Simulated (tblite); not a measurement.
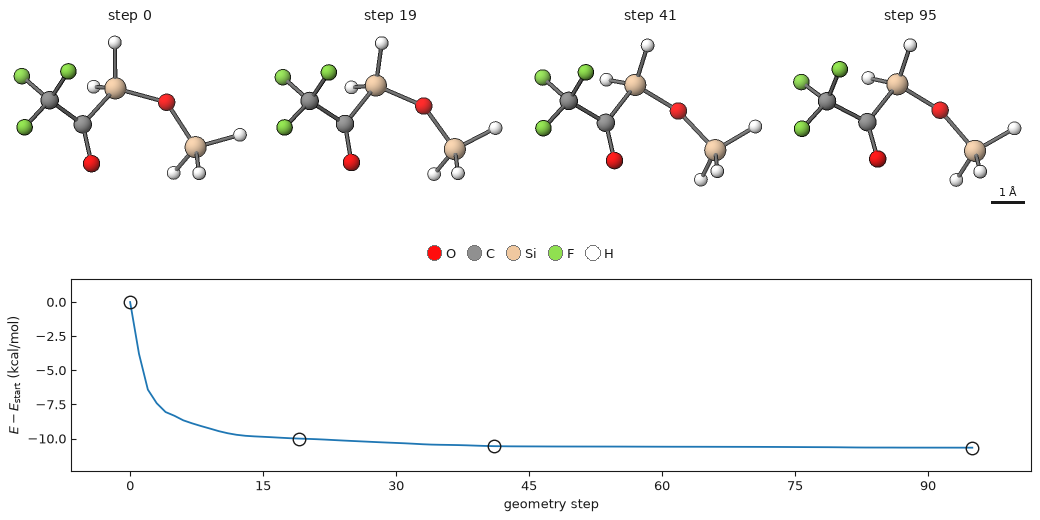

Frames of a relaxation of C$_{2}$H$_{5}$F$_{3}$O$_{2}$Si$_{2}$, marked on the history of the run. A ball-and-stick model, seen at a tilt.

Level of theory: tblite, GFN2-xTB geometry optimisation, gas phase. 

Describe the path.

The atom that moves furthest after the best rigid fit is an H atom (0.54 Å). By element the largest moves are H 0.54 Å, O 0.42 Å, F 0.28 Å, C 0.18 Å, Si 0.14 Å. Among the contacts that change: O–Si 1.643 → 1.597 Å, C–C 1.499 → 1.544 Å, C–Si 1.883 → 1.925 Å, H–Si 1.494 → 1.459 Å. Among the angles between lasting bonds that change: Si–O–Si 138.6° → 159.2°, H–Si–H 105.1° → 117.0°, C–Si–O 116.3° → 105.9°. Among other motions, groups turn about O–Si by about 35°, O–Si by about 30°, C–Si by about 30°. The energy falls by 10.7 kcal/mol in 95 geometry steps. The run took 1.2 s on 1 thread of Arm Neoverse N1, with other jobs on the host. From step 0 to 19: an H atom moves most (0.25 Å), energy −9.99 kcal/mol. From step 19 to 41: an O atom moves most (0.35 Å), energy −0.55 kcal/mol. From step 41 to 95: an F atom moves most (0.22 Å), energy −0.11 kcal/mol.
